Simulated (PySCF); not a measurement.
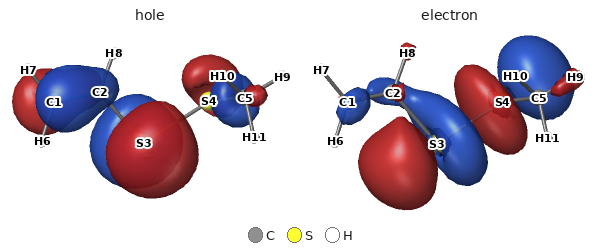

*C3H6S2, SMILES `C=CSSC`. Leading natural transition orbital pair of T₂ (full linear response triplet states); the surfaces enclose about 78 % of each orbital's density.*

Method: CAM-B3LYP/6-31G*; geometry: GFN2-xTB; program: PySCF. No frequency check shows the geometry to be a minimum. GFN2-xTB bond lengths at metals and heavier atoms can be off by up to 0.1 Å and shapes distorted, which carries into these values. Without diffuse functions Rydberg states are missing, so the states' numbers hold for this basis only.

> Where does the state lie, and where do hole and electron sit?

4.12 eV (301 nm), spin-forbidden from the singlet ground state; the leading pair carries 96 %; hole on S3 (60 %), C1 (14 %) and S4 (10 %), electron on S3 (43 %), S4 (39 %) and C2 (6 %); their centroids lie 0.8 Å apart. In canonical orbitals it is mainly HOMO → LUMO (81 %). The HOMO–LUMO gap is 8.45 eV.

Cost of the run: 7.3 min on 1 thread of Arm Neoverse V2, with other jobs on the host, peak memory 0.65 GiB.
